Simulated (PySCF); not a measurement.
# C5H7ClN2Si: what the fields show

Input

```
{"job": {"kind": "uv", "xc": "wB97X-D", "basis": "def2-SVPD", "nstates": 8, "ntriplets": 3}, "charge": 0, "multiplicity": 1}
Cl    -4.255737     0.253179     0.038411
C     -2.525284     0.483522     0.413417
Si    -1.483680    -0.447577    -0.879854
C      0.336042    -0.162156    -0.423078
C      1.402663    -0.689482    -1.145998
C      2.680908    -0.398691    -0.696336
N      2.893546     0.348855     0.375907
C      1.819813     0.805650     0.994734
N      0.564585     0.591161     0.653455
H     -2.342492     1.555586     0.411518
H     -2.371230     0.113859     1.424415
H     -1.773873    -1.883413    -0.836663
H     -1.737501     0.083719    -2.221845
H      1.230284    -1.297777    -2.018930
H      3.566000    -0.767443    -1.200304
H      1.988357     1.419952     1.871180
```

Command:

```sh
OMP_NUM_THREADS=1 python probes_run.py task.json out
```

Geometry: GFN2-xTB.

Method: PySCF, wB97X-D/def2-SVPD, SCF density, gas phase.

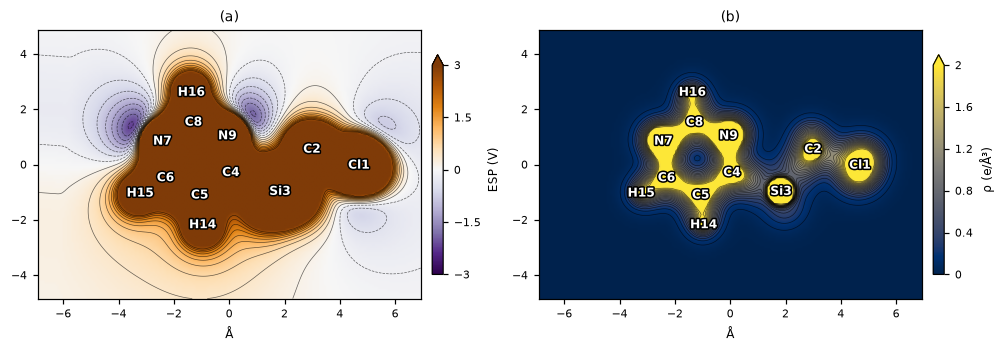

Figure 1. (a) molecular electrostatic potential; (b) total electron density on the plane of atoms C6, N7 and C8.

### Read the bonding off the picture.

The section cuts through Cl, C, Si, N and H sites.
C–N (1.32 Å): the density is about 2.6 e/Å³ at the midpoint.
C–C (1.39 Å): ρ is about 2.1 e/Å³ halfway.
C–Cl (1.79 Å): ρ at the midpoint is about 1.3 e/Å³.
C–Si (1.90 Å): ρ is about 0.96 e/Å³ halfway.
C–H (1.08 Å): ρ at the midpoint is about 2 e/Å³.
In this plane, outside the dense part of the molecule, the potential is most negative (−2.2 V) near N7.

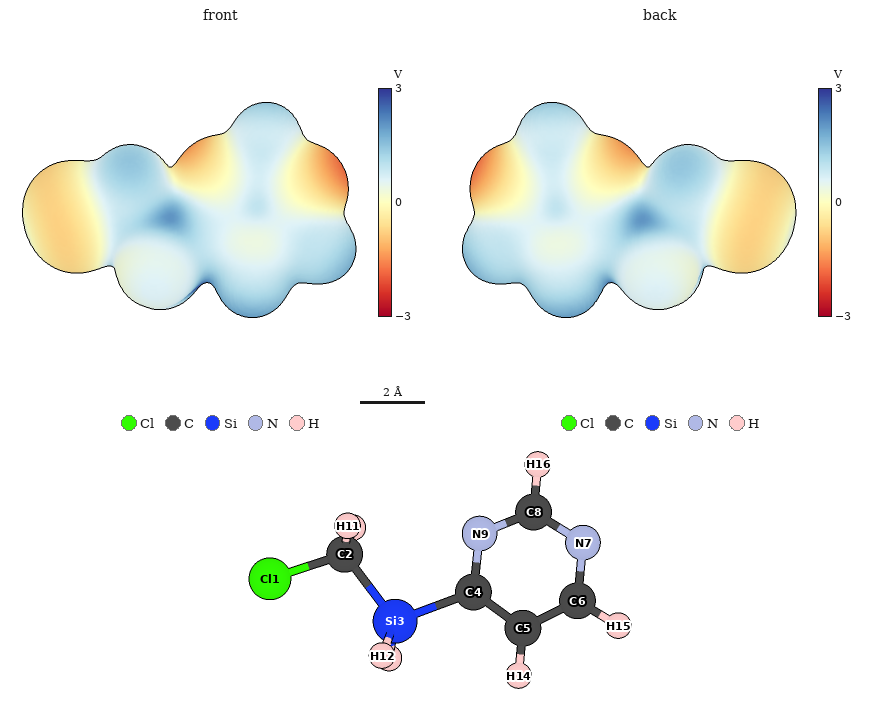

Figure 2. The electrostatic potential painted on the density surface at 0.004 e/bohr³, seen from the front and from behind; red is negative and blue positive. The bare structure is drawn below in the same view.

### Where is the surface potential most negative and most positive?

The most negative region (about −1.7 V) lies over N7, the most positive (about +2.4 V) over Si3. Cl1 shows a σ-hole: about +0.5 V at the tip opposite its bond, against about −0.6 V on its flanks. N7 is a likely acceptor of a hydrogen bond.

### What dipole moment does the calculation give?

Its dipole moment is 2.20 D.

Time and hardware: the TDDFT wB97X-D/def2-SVPD run behind this (16 atoms in its input) needed 2.4 min (wall time) on one thread of Arm Neoverse N1, with a peak memory of 1.1 GiB. The host was shared, so the time is rough.
